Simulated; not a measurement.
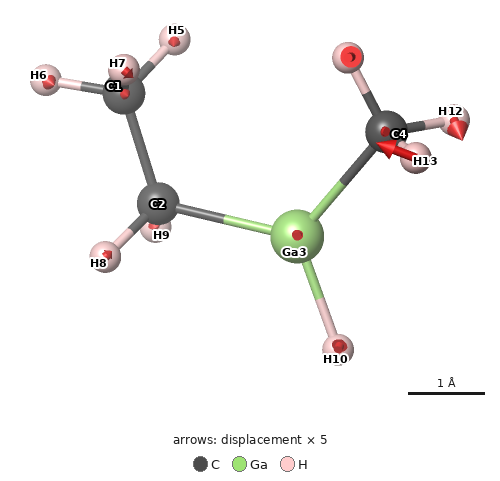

A relaxation of C$_{3}$H$_{9}$Ga. The starting structure is drawn; red arrows show the displacements, magnified 5 times. The two geometries are superimposed by the best rigid fit.

The picture is a ball-and-stick view, seen at a tilt.

The start comes from PBE-D4/def2-SVP.

These are results of RKS PBE0-D4/def2-TZVP, not measurements. (force threshold 0.005 eV/Å; at most 150 steps)

Question: Which element moves most?

Answer: Hydrogen: up to 0.11 Å, against 0.02 Å for gallium.

Question: What happened in the run?

Answer: The largest move after the best rigid fit is that of an H atom, 0.11 Å. By element the largest moves are H 0.11 Å, Ga 0.02 Å, C 0.02 Å. Near-neighbour distances that change, for instance: C–H 1.114 → 1.097 Å, C–Ga 1.992 → 1.979 Å, Ga–H 1.593 → 1.581 Å, C–C 1.532 → 1.524 Å. The energy falls by 0.044 eV in 13 accepted moves (14 points after the start). Largest force component: 0.54 eV/Å at the start, 0.0012 eV/Å at the end. The line search rejected the trial step at point 9 of the run, counted from 0. The forces were under the threshold at step 4 (counted from 0), but the run went on from there.

The PBE0-D4/def2-TZVP relaxation behind this (13 atoms in its input) needed 42 s (wall time) on 4 threads (processor not recorded). The program was a development build.
